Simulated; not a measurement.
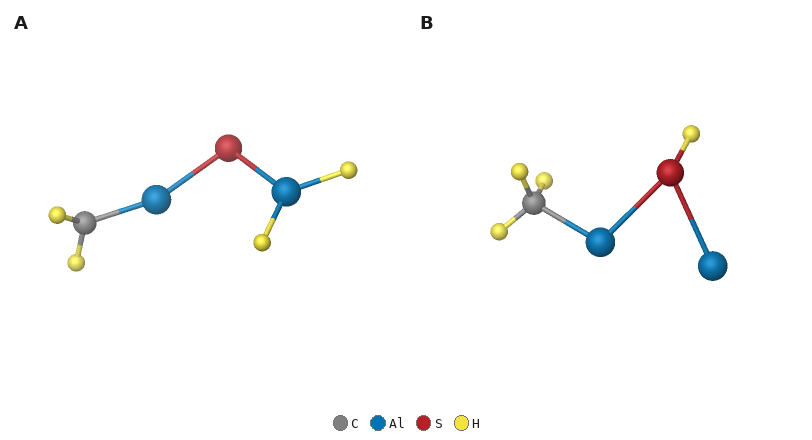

2 stationary structures of one formula. Geometries: PBE0-D4/def2-TZVP. Electronic energies: RHF-CCSD(T) (frozen core)/def2-TZVPP, without zero-point energy. No frequency run is at hand to confirm each as a minimum. Each is one conformer, not always the lowest.

Which is lowest in energy, and by how much?

B is lowest (C1); A lies 0.305 eV above it (Cs).

Give E(B) − E(A) in eV at these levels too: PBE0-D4/def2-TZVP; ωB97M-V/def2-TZVPP; B3LYP-D4/def2-TZVPP; PBE0-D4/def2-TZVPP; RHF-CCSD(T) (frozen core)/def2-TZVPP; r2SCAN-D4/def2-TZVPP; PBE-D4/def2-TZVPP.

| level | E(B) − E(A) (eV) |
| --- | --- |
| PBE0-D4/def2-TZVP | −0.494 |
| ωB97M-V/def2-TZVPP | −0.421 |
| B3LYP-D4/def2-TZVPP | −0.346 |
| PBE0-D4/def2-TZVPP | −0.508 |
| RHF-CCSD(T) (frozen core)/def2-TZVPP | −0.305 |
| r2SCAN-D4/def2-TZVPP | −0.231 |
| PBE-D4/def2-TZVPP | −0.518 |

Timing: 14 timed runs behind this (inputs of 8 atoms) took 3.1 s to 2.1 min of wall time each (median 6.8 s), on 2 threads of Arm Neoverse V1. The hosts were shared with other jobs. The program was a development build.
